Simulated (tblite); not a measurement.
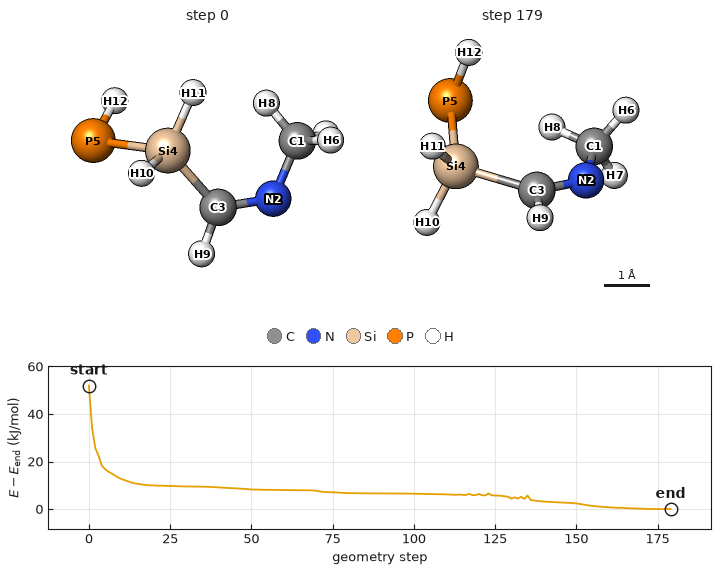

First and last geometry of a relaxation of C$_{2}$H$_{7}$NPSi (multiplicity 2), with the history of the run. The picture is a ball-and-stick view, seen at a tilt.

These are results of GFN2-xTB geometry optimisation, gas phase (tblite 0.8.0), not measurements. 

> What do the curves and the structures tell?

It converged. The energy falls by 52.0 kJ/mol in 179 geometry steps. The largest moves after the best rigid fit, 2.20 Å, are those of H9 and H10. Largest moves by element: H 2.20 Å, P 1.52 Å, C 1.03 Å, N 0.83 Å, Si 0.55 Å. Near-neighbour distances that change, for instance: C3–Si4 1.807 → 1.934 Å, C1–H7 1.137 → 1.091 Å, N2–C3 1.292 → 1.250 Å, C1–H6 1.130 → 1.091 Å. Bond angles that change, for instance: C3–Si4–H11 117.6° → 102.2°, Si4–P5–H12 104.4° → 94.4°, C1–N2–C3 118.8° → 125.8°. Among other motions, groups turn about C3–Si4 by about 125°, C1–N2 by about 20°. Cost: 0.96 s on 1 thread of Arm Neoverse V1, on a shared host.

| step | E − E(0), kJ/mol |
| --- | --- |
| 0 | 0.00 |
| 1 | -18.07 |
| 2 | -26.42 |
| 3 | -29.58 |
| 4 | -33.77 |
| 5 | -35.17 |
| 6 | -36.23 |
| 7 | -36.98 |
| 8 | -37.86 |
| 9 | -38.67 |
| 10 | -39.31 |
| 19 | -42.00 |
| 28 | -42.39 |
| 37 | -42.62 |
| 46 | -43.29 |
| 54 | -43.85 |
| 63 | -43.99 |
| 72 | -44.71 |
| 81 | -45.28 |
| 90 | -45.38 |
| 99 | -45.48 |
| 108 | -45.70 |
| 117 | -45.55 |
| 126 | -46.29 |
| 135 | -46.27 |
| 143 | -49.04 |
| 152 | -50.04 |
| 161 | -51.31 |
| 170 | -51.83 |
| 179 | -51.97 |
